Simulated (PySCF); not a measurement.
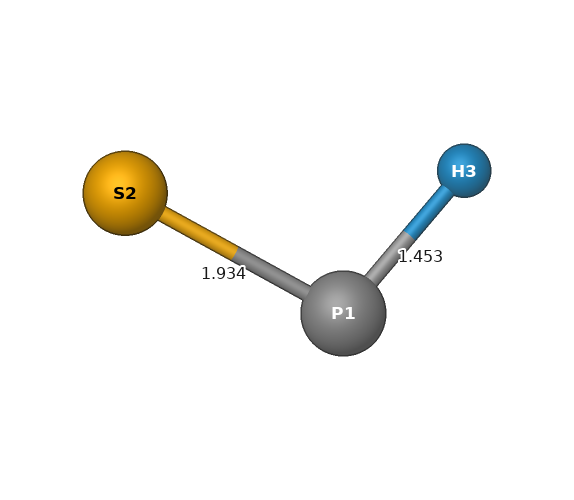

Bond lengths are marked in Å; every bond is drawn as one stick. Computed geometry: PBE0-D3(BJ)/def2-SVP optimisation. No frequency run is at hand to confirm it as a minimum.

> Assign a bond order to each marked bond.

P1–S2 double; P1–H3 single.

> Write the SMILES.

P=S

Time and hardware: the PBE0-D3(BJ)/def2-SVP geometry optimisation behind this (3 atoms in its input) took 2.1 s on one thread (processor not recorded).
